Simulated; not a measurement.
# interstitial B in Mg: molecular dynamics

Purpose: to see whether the interstitial stays in its void or moves on. The start is relaxed first. Runs: 300 steps of 1 fs under a Langevin thermostat at 1200 K; 300 steps of 1 fs at constant energy, with velocities drawn for 1680 K. The host cell (hcp) has 12 atoms; the extra atom is the last.

Program: an electronic-structure code. Level of theory: DFT PBEsol, plane waves, PAW, scalar-relativistic, no spin polarisation. These are calculated values, not measurements.

### 1 Starting point

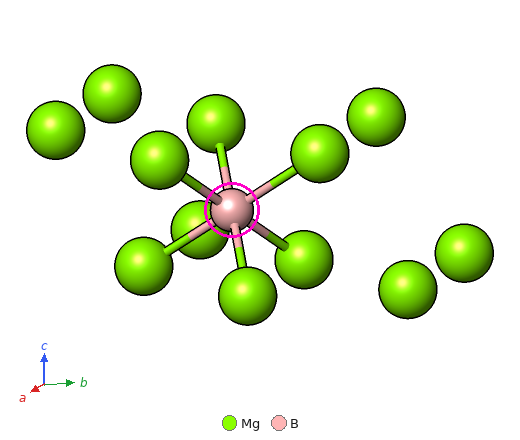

The starting structure, seen slightly off an axis (magnesium green, boron pink). Each atom of the cell is drawn once, at one copy chosen for all pictures, so bonds across the cell's faces may be missing. Ringed: B13.

Coordinates:

```xyz
13
Lattice="6.4200 0.0000 0.0000 -4.8150 8.3398 0.0000 0.0000 0.0000 5.2130" Properties=species:S:1:pos:R:3 pbc="T T T"
Mg    0.0000    0.0000    0.0000
Mg    0.0000    1.8533    2.6065
Mg   -1.6050    2.7799    0.0000
Mg   -1.6050    4.6332    2.6065
Mg   -3.2100    5.5599    0.0000
Mg   -3.2100    7.4132    2.6065
Mg    3.2100    0.0000    0.0000
Mg    3.2100    1.8533    2.6065
Mg    1.6050    2.7799    0.0000
Mg    1.6050    4.6332    2.6065
Mg    0.0000    5.5599    0.0000
Mg    0.0000    7.4132    2.6065
B     1.5631    6.4738    3.8944
```

### 2 Relaxing the start

Contents of input.yaml:

```yaml
accuracy: low
crystal:
  lattice:
    - [6.42, 0.0, 0.0]
    - [-4.815, 8.339825, 0.0]
    - [0.0, 0.0, 5.21304]
  atoms:
    - { symbol: Mg, position: [0.0, 0.0, 0.0] }
    - { symbol: Mg, position: [0.1666667, 0.2222222, 0.5] }
    - { symbol: Mg, position: [0.0, 0.3333333, 0.0] }
    - { symbol: Mg, position: [0.1666667, 0.5555556, 0.5] }
    - { symbol: Mg, position: [0.0, 0.6666667, 0.0] }
    - { symbol: Mg, position: [0.1666667, 0.8888889, 0.5] }
    - { symbol: Mg, position: [0.5, 0.0, 0.0] }
    - { symbol: Mg, position: [0.6666667, 0.2222222, 0.5] }
    - { symbol: Mg, position: [0.5, 0.3333333, 0.0] }
    - { symbol: Mg, position: [0.6666667, 0.5555556, 0.5] }
    - { symbol: Mg, position: [0.5, 0.6666667, 0.0] }
    - { symbol: Mg, position: [0.6666667, 0.8888889, 0.5] }
    - { symbol: B, position: [0.825657, 0.7762507, 0.7470542] }
basis:
  ecutwfc: 420.0
kpoints:
  mp_grid: { grid: [2, 2, 2] }
hamiltonian:
  xc: pbesol
scf:
  occupations: { method: fermi_dirac, width: 0.05 }
  lower_state_search: "off"
relax:
  f_tol: 0.08
  max_steps: 25
  adjacent_minimum: "off"
output:
  write_density: true
  write_potential: true
  elf: true
  volumetric_format: npy
```

Started as:

```
$ dft run input.yaml --threads 1 --pin off --max-ram 3072MiB --backend cpu --events-out ev --progress --plain --runs-dir out
```

Log, cut to the lines that bear on the results:

```text
Warning: RAYON_NUM_THREADS=1 ignored (pool sized by the plan → 1); use --threads N
[...]
Pseudopotentials: kind: paw
Pseudopotential: Mg, paw, valence charge 10, recommended cutoff 420 eV (normal), Mg.paw
Pseudopotential: B, paw, valence charge 3, recommended cutoff 420 eV (normal), B.paw
Functional definition: PBEsol
[...]
Crystal: 13 atoms, lattice volume = 279.115 Å³
Basis set: ecut = 420 eV, 5487 PW (Γ), exchange–correlation on 90×144×72 points (8 copies of the dense FFT grid, shifted against one another)
Bands: 75, of which v1, the nominal top of the filled ones, is band 62 counted from 1 (61 counted from 0)
Symmetry: 1 space group operations
Space group: P1 (ITA 1), of the structure as read, at distance tolerance 6.5e-5 Å
[...]
relax step   1: F+E_penalty+E_count = -23095.67801627 eV  Δ(F+E_penalty+E_count) = +0.000e0 eV  max|allowed force component| = 3.953e-1 eV/Å  Δτ_max = 0.0000 Å  (6 SCF iters, dr2 threshold 1.00e-4 eV, accepted)
[...]
relax step   2: F+E_penalty+E_count = -23095.79811736 eV  Δ(F+E_penalty+E_count) = -1.201e-1 eV  max|allowed force component| = 1.739e-1 eV/Å  Δτ_max = 0.1107 Å  (5 SCF iters, dr2 threshold 9.77e-6 eV, accepted)
[...]
relax step   3: F+E_penalty+E_count = -23095.80179459 eV  Δ(F+E_penalty+E_count) = -3.677e-3 eV  max|allowed force component| = 6.964e-2 eV/Å  Δτ_max = 0.0197 Å  (6 SCF iters, accepted)
NSCF: frozen V_eff on 8 k-points
[...]
SCF converged after 6 iterations
Free energy (F): -23095.801795 eV
[...]
E sigma→0 (E₀):  -23095.779814 eV
Entropy (-TS):   -0.043961 eV (-3.382 meV/atom)
Fermi energy:    5.651300 eV
[...]
```

### 3 More of the same log: start relaxed

The log, continued:

```text
  E_local      = -19454.968306  (includes V_loc(G=0)·N_el)
  E_nonlocal   = 1169.370441
  E_hartree    = 6947.916457
  E_xc         = -369.227635
  E_vxc        = -475.387854  (∫ρ·V_xc dr)
  E_paw        = -3450.209664  (= ΣΔE_a)
  E_vpaw       = -324.309503  (= ΣTr[D̂ρ^β])
  E_aug_tail   = -0.000034  (compensation charges beyond the density's cutoff)
  E_ewald      = -8883.863078
  E_core_change = 0.721058  (= ΣΔE_core)
  E_smearing   = -0.043961  (= −TS)
  E_closure    = 0.000000  (closes the sum)
  Σ components = -23095.801795   (vs F -23095.801795, Δ=0.00e0)
--- Forces (eV/Å), atoms counted from 1 ---
  atom   1  Mg    -0.01731695    -0.02638361     0.01501931
  atom   2  Mg     0.00029165    -0.00444726    -0.00707682
  atom   3  Mg    -0.00281797    -0.00455893    -0.00081477
  atom   4  Mg    -0.00410983     0.00672390    -0.01154189
  atom   5  Mg    -0.03374376     0.01573374     0.01292170
  atom   6  Mg    -0.03989904    -0.02176172    -0.01367909
  atom   7  Mg    -0.00085528    -0.00458308     0.01229243
  atom   8  Mg     0.00450717     0.00427322    -0.00008859
  atom   9  Mg    -0.00112202     0.00419393     0.00489509
  atom  10  Mg     0.00685798     0.01354738    -0.02167759
  atom  11  Mg     0.01371386     0.00849448     0.01987584
  atom  12  Mg     0.00485023    -0.01323364    -0.03098859
  atom  13  B      0.06963882     0.02199571     0.02086189
  max |Σ_I F_I| component: 5.89e-6 eV/Å
--- Band table (eV; the first three rows and the last of 8) ---
  k-point 0: bands = ["-70.0137", "-70.0061", "-69.8710", "-69.8694", "-69.7944", "-69.7918", "-69.7515", "-69.7508", "-69.7403", "-69.7383", "-69.5776", "-69.5702", "-36.9644", "-36.9579", "-36.9568", "-36.9504", "-36.9466", "-36.9389", "-36.8238", "-36.8189", "-36.8145", "-36.8133", "-36.8102", "-36.8004", "-36.7436", "-36.7388", "-36.7361", "-36.7351", "-36.7341", "-36.7239", "-36.7175", "-36.7135", "-36.7122", "-36.7064", "-36.7029", "-36.7010", "-36.6985", "-36.6945", "-36.6614", "-36.6568", "-36.6470", "-36.6415", "-36.5411", "-36.5342", "-36.5339", "-36.5268", "-36.4847", "-36.4775", "-2.1235", "-0.1455", "0.7712", "1.9049", "2.1428", "3.0973", "3.1347", "3.5336", "3.9475", "4.5175", "5.0277", "5.2987", "5.6001", "5.8457", "6.2789", "6.4613", "6.7929", "7.0365", "7.4935", "7.5838", "7.7539", "7.9006", "8.3176", "8.4666", "8.8661", "8.9946", "9.3283"]
  k-point 1: bands = ["-70.0137", "-70.0061", "-69.8708", "-69.8696", "-69.7943", "-69.7919", "-69.7513", "-69.7510", "-69.7402", "-69.7384", "-69.5776", "-69.5702", "-36.9644", "-36.9580", "-36.9569", "-36.9504", "-36.9465", "-36.9388", "-36.8249", "-36.8182", "-36.8153", "-36.8142", "-36.8071", "-36.8015", "-36.7437", "-36.7396", "-36.7369", "-36.7348", "-36.7304", "-36.7263", "-36.7173", "-36.7138", "-36.7128", "-36.7059", "-36.7029", "-36.7012", "-36.6989", "-36.6940", "-36.6611", "-36.6568", "-36.6469", "-36.6416", "-36.5410", "-36.5343", "-36.5338", "-36.5269", "-36.4847", "-36.4775", "-1.5825", "0.1005", "1.1111", "1.8973", "2.0921", "2.2781", "2.9467", "3.3423", "3.5835", "3.8691", "4.1789", "4.4436", "4.7436", "5.0759", "5.5816", "6.5560", "6.5620", "6.9857", "7.2178", "7.9525", "8.2172", "8.4556", "9.0486", "9.1049", "9.8865", "10.0050", "10.1617"]
  k-point 2: bands = ["-70.0137", "-70.0061", "-69.8710", "-69.8694", "-69.7944", "-69.7918", "-69.7515", "-69.7508", "-69.7403", "-69.7383", "-69.5776", "-69.5702", "-36.9644", "-36.9579", "-36.9568", "-36.9504", "-36.9466", "-36.9389", "-36.8238", "-36.8189", "-36.8145", "-36.8133", "-36.8102", "-36.8004", "-36.7436", "-36.7388", "-36.7361", "-36.7351", "-36.7341", "-36.7239", "-36.7175", "-36.7135", "-36.7122", "-36.7064", "-36.7029", "-36.7010", "-36.6985", "-36.6945", "-36.6613", "-36.6568", "-36.6470", "-36.6415", "-36.5411", "-36.5342", "-36.5339", "-36.5268", "-36.4847", "-36.4775", "-2.0102", "-0.7038", "1.1754", "2.1402", "2.8414", "2.9531", "3.3478", "3.6036", "3.6353", "4.2905", "4.3903", "4.9423", "4.9453", "5.4121", "6.3913", "6.7815", "6.9418", "7.0533", "7.8532", "8.0547", "8.2174", "8.2759", "8.7214", "8.8877", "8.9659", "9.0187", "9.3261"]
  k-point 7: bands = ["-70.0137", "-70.0061", "-69.8708", "-69.8696", "-69.7943", "-69.7919", "-69.7513", "-69.7510", "-69.7403", "-69.7384", "-69.5776", "-69.5702", "-36.9643", "-36.9579", "-36.9567", "-36.9504", "-36.9465", "-36.9388", "-36.8244", "-36.8182", "-36.8145", "-36.8135", "-36.8072", "-36.8016", "-36.7446", "-36.7404", "-36.7370", "-36.7348", "-36.7303", "-36.7262", "-36.7161", "-36.7128", "-36.7116", "-36.7058", "-36.7037", "-36.7016", "-36.7001", "-36.6940", "-36.6599", "-36.6555", "-36.6491", "-36.6431", "-36.5412", "-36.5343", "-36.5339", "-36.5269", "-36.4847", "-36.4775", "-1.4341", "0.9368", "1.0111", "1.1073", "2.0067", "2.1983", "2.4433", "2.7302", "3.1006", "3.4094", "3.5007", "3.7531", "5.9233", "6.6146", "6.9351", "7.1068", "7.9984", "8.3031", "8.4819", "8.5051", "8.7698", "8.8162", "8.8200", "8.8663", "9.4265", "9.6738", "10.2358"]
--- Relaxed structure (3 steps of the walk, 3 accepted, 0 SCFs on fresh bases) ---
  F+E_penalty+E_count = -23095.80179459 eV   max|allowed force component| = 6.964e-2 eV/Å
  atoms:
    - { symbol: Mg, position: [0.0039435763249748065, 0.005903362716754171, -5.797856596055522e-6] }
    - { symbol: Mg, position: [0.17041482181135745, 0.2274701333968226, 0.49846444019091835] }
    - { symbol: Mg, position: [-0.005694578665707134, 0.3299669039529913, -0.0006939677497838531] }
    - { symbol: Mg, position: [0.16229817310161443, 0.5444556721375696, 0.48525245051581317] }
    - { symbol: Mg, position: [0.000699280729508478, 0.6623560391727145, 0.0001975532522434826] }
    - { symbol: Mg, position: [0.17155442359970297, 0.8963400080510702, 0.49333244101070534] }
    - { symbol: Mg, position: [0.5042723654716184, 0.010981006692303646, 0.01474471153609774] }
    - { symbol: Mg, position: [0.6711267978463685, 0.22538825869790682, 0.5013003724808189] }
    - { symbol: Mg, position: [0.49545888437929697, 0.32784693541020044, 0.0014344477879720018] }
    - { symbol: Mg, position: [0.6621673348488397, 0.5487503260110025, 0.4987097596670332] }
    - { symbol: Mg, position: [0.49374450572530343, 0.6588991751951019, 0.007108423014861027] }
    - { symbol: Mg, position: [0.6654332184981935, 0.8941757865558511, 0.49866017787297007] }
    - { symbol: B, position: [0.8302383963289279, 0.7770504920097109, 0.748549188276946] }
```

Run time: 7.5 s. Hardware: 1 thread of AMD EPYC 9R45 (Zen 5), shared host; peak memory 0.59 GiB.

The steps of the relaxation:

```
step  energy from step 1 (eV/cell)  largest force component (eV/Å)
   1                        0.0000                          0.3953
   2                       -0.1201                          0.1739
   3                       -0.1238                          0.0696
```

Step 1 is the start.

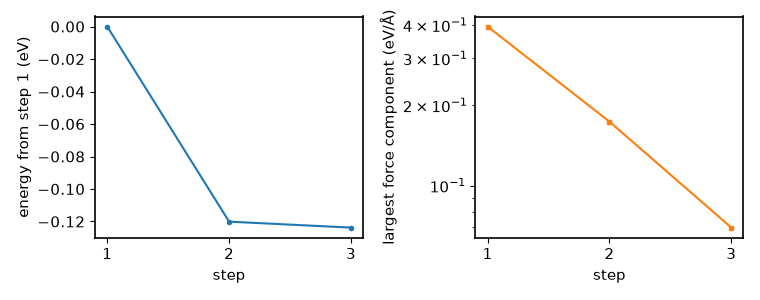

How energy and force went from step to step.

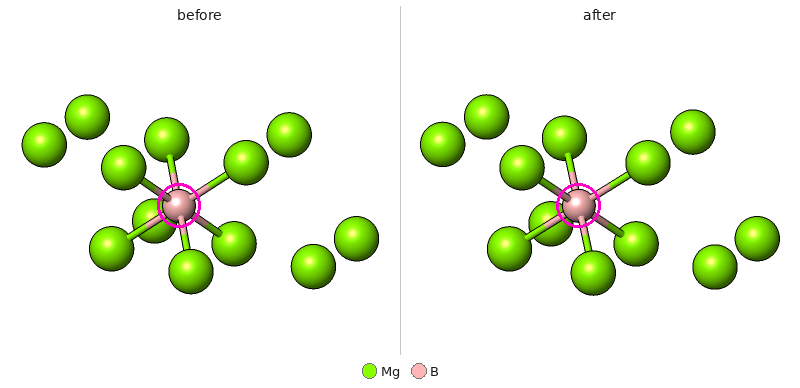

The structure before (left) and after (right), drawn at the same scale. Each atom of the cell is drawn once, at one copy chosen for all pictures, so bonds across the cell's faces may be missing.

The largest move, 0.12 Å, is shared by several atoms, Mg4 among them.

### 4 Run 1

300 steps of 1 fs under a Langevin thermostat at 1200 K, from the relaxed start.

Contents of input.yaml:

```yaml
accuracy: low
crystal:
  lattice:
    - [6.42, 0.0, 0.0]
    - [-4.815, 8.339825, 0.0]
    - [0.0, 0.0, 5.21304]
  atoms:
    - { symbol: Mg, position: [0.00394358, 0.00590336, -5.8e-06] }
    - { symbol: Mg, position: [0.17041482, 0.22747013, 0.49846444] }
    - { symbol: Mg, position: [-0.00569458, 0.3299669, -0.00069397] }
    - { symbol: Mg, position: [0.16229817, 0.54445567, 0.48525245] }
    - { symbol: Mg, position: [0.00069928, 0.66235604, 0.00019755] }
    - { symbol: Mg, position: [0.17155442, 0.89634001, 0.49333244] }
    - { symbol: Mg, position: [0.50427237, 0.01098101, 0.01474471] }
    - { symbol: Mg, position: [0.6711268, 0.22538826, 0.50130037] }
    - { symbol: Mg, position: [0.49545888, 0.32784694, 0.00143445] }
    - { symbol: Mg, position: [0.66216733, 0.54875033, 0.49870976] }
    - { symbol: Mg, position: [0.49374451, 0.65889918, 0.00710842] }
    - { symbol: Mg, position: [0.66543322, 0.89417579, 0.49866018] }
    - { symbol: B, position: [0.8302384, 0.77705049, 0.74854919] }
basis:
  ecutwfc: 420.0
kpoints:
  mp_grid: { grid: [2, 2, 2] }
hamiltonian:
  xc: pbesol
scf:
  occupations: { method: fermi_dirac, width: 0.05 }
  lower_state_search: "off"
md:
  timestep: 1
  n_steps: 300
  ensemble: nvt_langevin
  temperature: 1200.0
  initial_velocities: maxwell_boltzmann
  seed: 17138
  friction: 0.005
```

Started as:

```
$ dft run input.yaml --threads 1 --pin off --max-ram 3072MiB --backend cpu --events-out ev --progress --plain --runs-dir out
```

Log, cut to the lines that bear on the results:

```text
Warning: md: disabling space-group detection — thermal motion breaks the input geometry's symmetry, so no spatial operation reduces the k-mesh or symmetrises the density; time reversal is kept, so that k and −k are solved as one point where they differ and the mesh holds both, and exact [...]
Warning: RAYON_NUM_THREADS=1 ignored (pool sized by the plan → 1); use --threads N
[...]
[... 3 set-up lines as earlier in the session ...]
[...]
md step     6: t =     6.00 fs  T =  1233.3 K  F+E_penalty+E_count = -23095.67275182 eV  E_kin = 2.072471 eV  (4 SCF iters)
[...]
md step    12: t =    12.00 fs  T =  1085.6 K  F+E_penalty+E_count = -23095.31153392 eV  E_kin = 1.824201 eV  (5 SCF iters)
[...]
md step    18: t =    18.00 fs  T =   812.5 K  F+E_penalty+E_count = -23094.89623978 eV  E_kin = 1.365292 eV  (4 SCF iters)
[...]
md step    24: t =    24.00 fs  T =   723.4 K  F+E_penalty+E_count = -23094.58971795 eV  E_kin = 1.215658 eV  (4 SCF iters)
md step    25: t =    25.00 fs  T =   704.9 K  F+E_penalty+E_count = -23094.54183388 eV  E_kin = 1.184430 eV  (4 SCF iters)
```

### 5 The output, continued: dynamics from the start

Output, continued, cut to the lines that bear on the results:

```text
md step    26: t =    26.00 fs  T =   692.9 K  F+E_penalty+E_count = -23094.49251394 eV  E_kin = 1.164301 eV  (5 SCF iters)
[...]
md step    45: t =    45.00 fs  T =   631.1 K  F+E_penalty+E_count = -23094.06992631 eV  E_kin = 1.060524 eV  (4 SCF iters)
[...]
md step    64: t =    64.00 fs  T =   981.1 K  F+E_penalty+E_count = -23094.39016269 eV  E_kin = 1.648637 eV  (4 SCF iters)
[...]
  atom   3  Mg    -0.08602188    -0.33095475    -0.00297545
  atom   4  Mg    -0.63773266    -0.14639250     0.32509643
  atom   5  Mg     0.63407318    -0.18835144     0.20593306
  atom   6  Mg    -0.15134679    -0.73788117     0.61279916
  atom   7  Mg     0.85791631     0.43315183    -1.05285884
  atom   8  Mg     0.52148734     0.07976652     1.05407416
[...]
--- MD trajectory: 300 steps, t = 0.0 → 300.0 fs ---
  final state: T = 1581.0 K   F+E_penalty+E_count = -23094.02029248 eV   E_kin = 2.656630 eV
```

It took 8.1 min on 1 thread of AMD EPYC 9R45 (Zen 5), shared host; peak memory 0.74 GiB.

### 6 The trajectory

One step in 12; energies are changes from step 0; msd is the mean square displacement from the start, the centre of mass held:

```csv
time (fs),T (K),potential energy change (meV/atom),msd Mg (Å²),msd B (Å²)
0.0,1108,0.0,0.000,0.000
12.0,1086,37.7,0.018,0.009
24.0,723,93.2,0.057,0.004
36.0,629,126.9,0.090,0.064
48.0,764,127.5,0.105,0.133
60.0,1013,107.1,0.114,0.090
72.0,878,118.9,0.118,0.123
84.0,749,122.9,0.118,0.191
96.0,966,103.1,0.116,0.132
108.0,980,99.9,0.113,0.061
120.0,863,117.1,0.116,0.034
132.0,760,121.8,0.114,0.037
144.0,811,106.2,0.107,0.063
156.0,937,99.3,0.102,0.050
168.0,838,113.6,0.101,0.050
180.0,819,128.8,0.096,0.080
192.0,1043,100.0,0.083,0.047
204.0,1222,73.3,0.071,0.018
216.0,1214,73.6,0.076,0.023
228.0,1018,95.0,0.094,0.042
240.0,943,110.7,0.110,0.041
252.0,848,130.8,0.121,0.012
264.0,903,137.4,0.128,0.049
276.0,1051,162.7,0.120,0.255
288.0,1280,152.7,0.112,0.333
300.0,1581,137.0,0.123,0.204
```

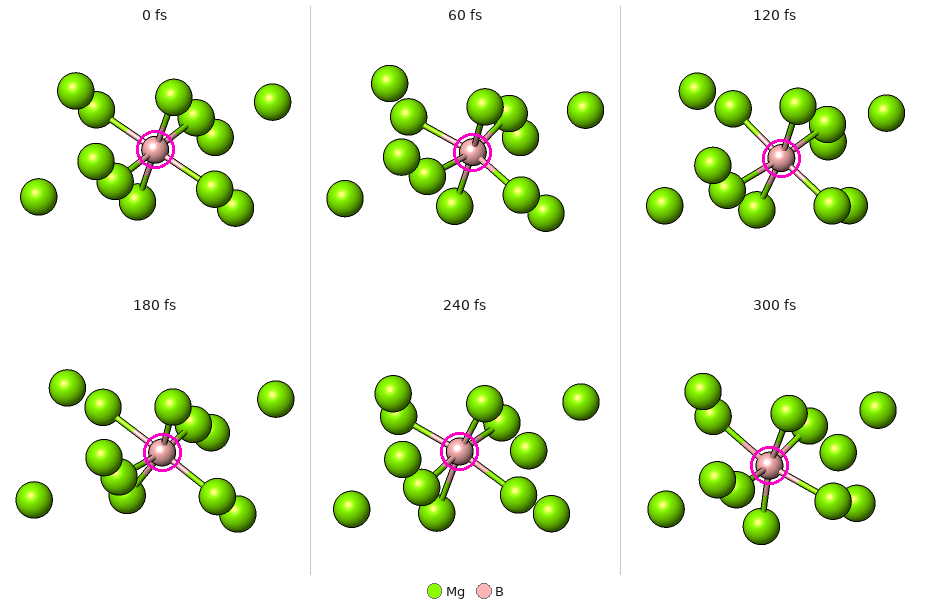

The system at six times, viewed from a free direction. Each atom of the cell is drawn once, at one copy chosen for all pictures, so bonds across the cell's faces may be missing. Atoms are followed across the cell's faces. Sticks are the contacts of the first frame, kept unless stretched by 40 %.

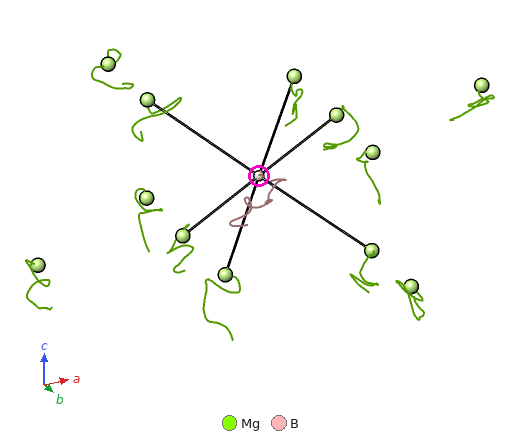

The track of every atom over the whole run, drawn from its starting place (pale balls).

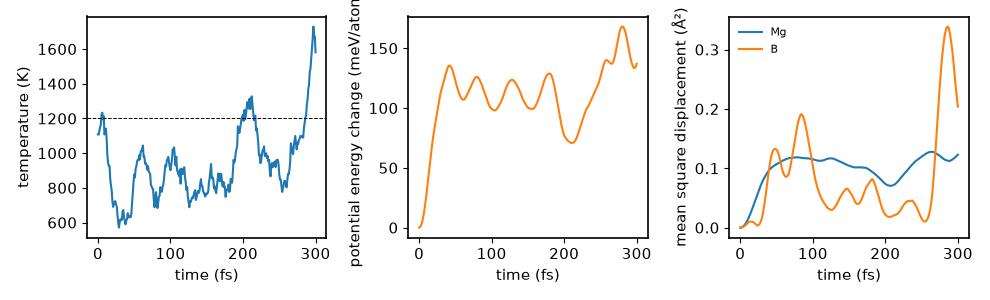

Time series of the run, each on its own scale. The dashed line is the set temperature.

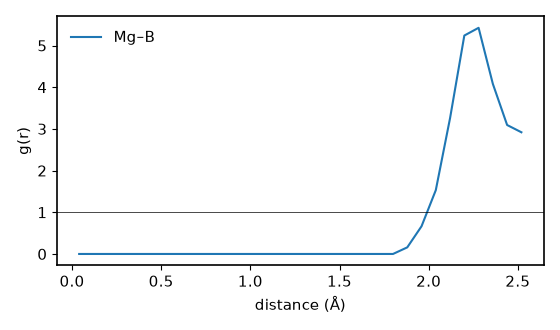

Pair distribution functions over the second half of the run, in bins of 0.08 Å, lightly smoothed, out to 2.6 Å.

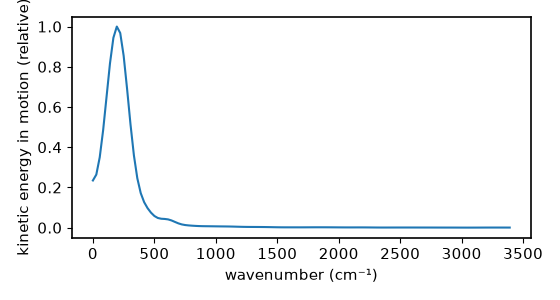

Power spectrum of the mass-weighted velocities; a run of 300 fs resolves no finer than about 220 cm⁻¹.

Maxima of the velocity power spectrum (cm⁻¹, relative height; resolution about 220 cm⁻¹): 190 (100).

(Continued in part 2 of 3.)
